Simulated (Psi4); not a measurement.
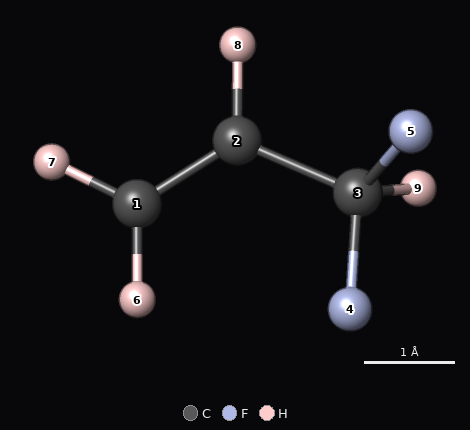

The input geometry (ball-and-stick view, seen at a tilt; atoms are numbered from 1 in the order of the input). Bond lengths as drawn: C–C 1.32 to 1.49 Å, C–F 1.35 to 1.36 Å and C–H 1.08 to 1.10 Å.

Single-point calculation, with input and output: C₃H₄F₂

System: C₃H₄F₂, SMILES C=CC(F)F.
Method: TPSSh/6-311+G**, RKS (Psi4 1.11).

The geometry comes from this level: PBE0-D4/def2-TZVP.

**The input (input.in)**
```
memory 1600 MB

molecule {
  C     -0.521900    -0.520600    -1.183700
  C      0.228000    -0.538200    -0.095400
  C      0.252000     0.558900     0.913000
  F     -0.462400     1.634000     0.503400
  F      1.535300     0.972500     1.112300
  H     -1.169700     0.318600    -1.407000
  H     -0.507700    -1.345300    -1.885700
  H      0.877500    -1.376400     0.137500
  H     -0.142500     0.250400     1.888600
  units angstrom
  symmetry c1
}

set {
  basis 6-311+G**
  scf_type df
  scf_initial_accelerator ediis
}

e_tot = energy("tpssh")
```

Machine: 1 thread of Intel Xeon (Granite Rapids), 16 GiB of memory available, shared host.

Launched with:
```bash
psi4 input.in input.out -n 1
```

**Log**
```
Psi4 1.11 release

   => Loading Basis Set <=

    Name: 6-311+G**
    Role: ORBITAL
    Keyword: BASIS

         ---------------------------------------------------------
                                   SCF
                              RKS Reference
                        1 Threads,   1525 MiB Core
         ---------------------------------------------------------

  ==> Geometry <==

    Molecular point group: c1
    Full point group: C1

    Geometry (in Angstrom), charge = 0, multiplicity = 1:

       Center              X                  Y                   Z               Mass
    ------------   -----------------  -----------------  -----------------  -----------------
         C           -0.764515299834    -1.050549972847    -1.504430694892    12.000000000000
         C           -0.014615299834    -1.068149972847    -0.416130694892    12.000000000000
         C            0.009384700166     0.028950027153     0.592269305108    12.000000000000
         F           -0.705015299834     1.104050027153     0.182669305108    18.998403162730
         F            1.292684700166     0.442550027153     0.791569305108    18.998403162730
         H           -1.412315299834    -0.211349972847    -1.727730694892     1.007825032230
         H           -0.750315299834    -1.875249972847    -2.206430694892     1.007825032230
         H            0.634884700166    -1.906349972847    -0.183230694892     1.007825032230
         H           -0.385115299834    -0.279549972847     1.567869305108     1.007825032230

  Running in c1 symmetry.

  Rotational constants: A =      0.29852  B =      0.14078  C =      0.10432 [cm^-1]
  Rotational constants: A =   8949.47646  B =   4220.42885  C =   3127.41444 [MHz]
  Nuclear repulsion =  176.659445294674128

  Charge       = 0
  Multiplicity = 1
  Electrons    = 40
  Nalpha       = 20
  Nbeta        = 20

  ==> Algorithm <==

  SCF Algorithm Type is DF.
  DIIS enabled.
  MOM disabled.
  Fractional occupation disabled.
  Guess Type is SAD.
  Energy threshold   = 1.00e-06
  Density threshold  = 1.00e-06
  Integral threshold = 1.00e-12

  ==> Primary Basis <==

  Basis Set: 6-311+G**
    Blend: 6-311+G**
    Number of shells: 66
    Number of basis functions: 134
    Number of Cartesian functions: 139
    Spherical Harmonics?: true
    Max angular momentum: 2

  ==> DFT Potential <==

   => LibXC <=

    Version 7.1.2

   => Composite Functional: TPSSH <=

    TPSSh Hyb-GGA Exchange-Correlation Functional

    Deriv               =              1
    GGA                 =           TRUE
    Meta                =           TRUE

    Exchange Hybrid     =           TRUE
    MP2 Hybrid          =          FALSE

   => Exchange Functionals <=

    0.9000   Tao, Perdew, Staroverov & Scuseria

   => Exact (HF) Exchange <=

    0.1000               HF

   => Correlation Functionals <=

    1.0000   Tao, Perdew, Staroverov & Scuseria

   => LibXC Density Thresholds  <==

    XC_HYB_MGGA_XC_TPSSH:  1.00E-15

   => Molecular Quadrature <=

    Radial Scheme          =       TREUTLER
    Pruning Scheme         =           NONE
    Nuclear Scheme         =       TREUTLER

    Blocking Scheme        =         OCTREE
    BS radius alpha        =              1
    Pruning alpha          =              1
    Radial Points          =             75
    Spherical Points       =            302
    Total Points           =         195375
    Total Blocks           =           1513
    Max Points             =            256
    Max Functions          =            133
    Weights Tolerance      =       1.00E-15

   => Loading Basis Set <=

    Name: (6-311+G** AUX)
    Role: JKFIT
    Keyword: DF_BASIS_SCF

  ==> Integral Setup <==

  DFHelper Memory: AOs need 0.090 GiB; user supplied 0.090 GiB.
  SCF_SUBTYPE=INCORE selected. In-core MEM_DF algorithm will be used.
  Using in-core AOs.

  ==> MemDFJK: Density-Fitted J/K Matrices <==

    J tasked:                   Yes
    K tasked:                   Yes
    wK tasked:                   No
    Memory [MiB]:                92
    Algorithm:                 Core
    Schwarz Cutoff:           1E-12
    Mask sparsity (%):       2.3725
    Fitting Condition:        1E-10

   => Auxiliary Basis Set <=

  Basis Set: (6-311+G** AUX)
    Blend: HEAVY-AUG-CC-PVTZ-JKFIT
    Number of shells: 190
    Number of basis functions: 640
    Number of Cartesian functions: 795
    Spherical Harmonics?: true
    Max angular momentum: 4

  Cached 50.0% of DFT collocation blocks in 0.731 [GiB].

  Minimum eigenvalue in the overlap matrix is 8.7166879774E-05.
  Reciprocal condition number of the overlap matrix is 9.4997114907E-06.
    Using symmetric orthogonalization.

  ==> Pre-Iterations <==

  SCF Guess: Superposition of Atomic Densities via on-the-fly atomic UHF (no occupation information).

   -------------------------
    Irrep   Nso     Nmo
   -------------------------
     A        134     134
   -------------------------
    Total     134     134
   -------------------------

  ==> Iterations <==

                           Total Energy        Delta E     RMS |[F,P]|

   @DF-RKS iter SAD:  -315.90473505728278   -3.15905e+02   0.00000e+00
   @DF-RKS iter   1:  -316.17892956421019   -2.74195e-01   5.84158e-03 DIIS/EDIIS
   @DF-RKS iter   2:  -316.04319880683954    1.35731e-01   6.64309e-03 DIIS/EDIIS
   @DF-RKS iter   3:  -316.47851365481404   -4.35315e-01   4.79082e-04 DIIS/EDIIS
   @DF-RKS iter   4:  -316.47994884585580   -1.43519e-03   2.89515e-04 DIIS/EDIIS
   @DF-RKS iter   5:  -316.48044115548112   -4.92310e-04   9.86434e-05 DIIS
   @DF-RKS iter   6:  -316.48048976077581   -4.86053e-05   2.89213e-05 DIIS
   @DF-RKS iter   7:  -316.48049520043230   -5.43966e-06   5.10794e-06 DIIS
   @DF-RKS iter   8:  -316.48049533158456   -1.31152e-07   3.17770e-06 DIIS
   @DF-RKS iter   9:  -316.48049541765243   -8.60679e-08   7.48351e-07 DIIS
  Energy and wave function converged.

  ==> Post-Iterations <==

   Electrons on quadrature grid:
      Ntotal   =   39.9999792554 ; deviation = -2.074e-05

    Orbital Energies [Eh]
    ---------------------

    Doubly Occupied:

       1A    -24.610962     2A    -24.606247     3A    -10.279210
       4A    -10.136384     5A    -10.131774     6A     -1.237082
       7A     -1.178691     8A     -0.793759     9A     -0.687761
      10A     -0.583753    11A     -0.539485    12A     -0.531237
      13A     -0.505360    14A     -0.444873    15A     -0.405620
      16A     -0.400188    17A     -0.380989    18A     -0.379504
      19A     -0.327225    20A     -0.285388

    Virtual:

      21A     -0.038807    22A      0.006841    23A      0.025415
      24A      0.034874    25A      0.051838    26A      0.056590
      27A      0.067780    28A      0.086408    29A      0.096249
      30A      0.107812    31A      0.116309    32A      0.130523
      33A      0.137420    34A      0.158061    35A      0.185159
      36A      0.186247    37A      0.196113    38A      0.202809
      39A      0.220007    40A      0.259798    41A      0.279810
      42A      0.291582    43A      0.315727    44A      0.322181
      45A      0.340598    46A      0.347768    47A      0.367752
      48A      0.402432    49A      0.416823    50A      0.458189
      51A      0.477444    52A      0.516170    53A      0.533232
      54A      0.541099    55A      0.569722    56A      0.578524
      57A      0.629770    58A      0.652333    59A      0.679444
      60A      0.685294    61A      0.707466    62A      0.786271
      63A      0.797593    64A      0.891395    65A      0.992161
      66A      1.035129    67A      1.048921    68A      1.100706
      69A      1.210900    70A      1.297011    71A      1.349380
      72A      1.382001    73A      1.403910    74A      1.416473
      75A      1.434635    76A      1.441800    77A      1.454481
      78A      1.484722    79A      1.564593    80A      1.565983
      81A      1.633538    82A      1.657201    83A      1.684287
      84A      1.747727    85A      1.781220    86A      1.809350
      87A      1.832139    88A      1.889544    89A      1.948071
      90A      1.964066    91A      2.026871    92A      2.142070
      93A      2.165338    94A      2.177072    95A      2.226245
      96A      2.321588    97A      2.456322    98A      2.492368
      99A      2.580579   100A      2.642139   101A      2.710125
     102A      2.722492   103A      2.750838   104A      2.821343
     105A      2.905272   106A      2.942752   107A      3.001465
     108A      3.143786   109A      3.325386   110A      3.498934
     111A      3.664669   112A      3.772325   113A      3.773129
     114A      3.811583   115A      3.829489   116A      3.859695
     117A      3.901278   118A      4.070874   119A      4.085705
     120A      4.153945   121A      4.315290   122A      4.784636
     123A      4.907228   124A      6.302580   125A      6.347640
     126A      6.363733   127A      6.372736   128A      6.564963
     129A      6.741658   130A     23.761127   131A     23.854328
     132A     24.398716   133A     66.980487   134A     67.023305

    Final Occupation by Irrep:
              A
    DOCC [    20 ]
    NA   [    20 ]
    NB   [    20 ]

  @DF-RKS Final Energy:  -316.48049541765243

   => Energetics <=

    Nuclear Repulsion Energy =            176.6594452946741285
    One-Electron Energy =                -785.4164158374226190
    Two-Electron Energy =                 327.2957730123672491
    DFT Exchange-Correlation Energy =     -35.0192978872711933
    Empirical Dispersion Energy =           0.0000000000000000
    VV10 Nonlocal Energy =                  0.0000000000000000
    Total Energy =                       -316.4804954176524348

Computation Completed

Properties will be evaluated at   0.000000,   0.000000,   0.000000 [a0]

Properties computed using the SCF density matrix

 Multipole Moments:

 ------------------------------------------------------------------------------------
     Multipole            Electronic (a.u.)      Nuclear  (a.u.)        Total (a.u.)
 ------------------------------------------------------------------------------------

 L = 1.  Multiply by 2.5417464519 to convert [e a0] to [Debye]
 Dipole X            :          1.9900764           -2.3476294           -0.3575530
 Dipole Y            :          4.6428315           -5.4643300           -0.8214986
 Dipole Z            :          3.2327222           -3.3091519           -0.0764297
 Magnitude           :                                                    0.8991916

 ------------------------------------------------------------------------------------

	total time  =         14 seconds =       0.23 minutes

    Psi4 run time: 0:00:13.87
```

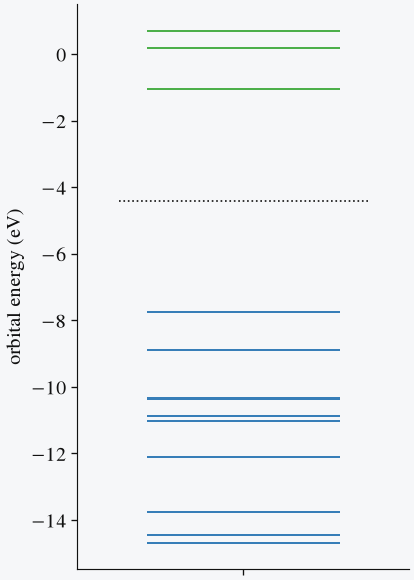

Orbital energies near the frontier; the dotted line parts filled from empty levels, and levels within 0.02 eV of each other stand side by side. Highest filled −7.77 eV, lowest empty −1.06 eV, 6.71 eV apart.

**Key numbers**

- outcome: converged
- total energy: −316.480495 hartree
- basis functions: 134
- HOMO: −7.77 eV
- LUMO: −1.06 eV
- dipole moment: 2.29 D
- wall time: 15 s
- peak memory: 1 GiB
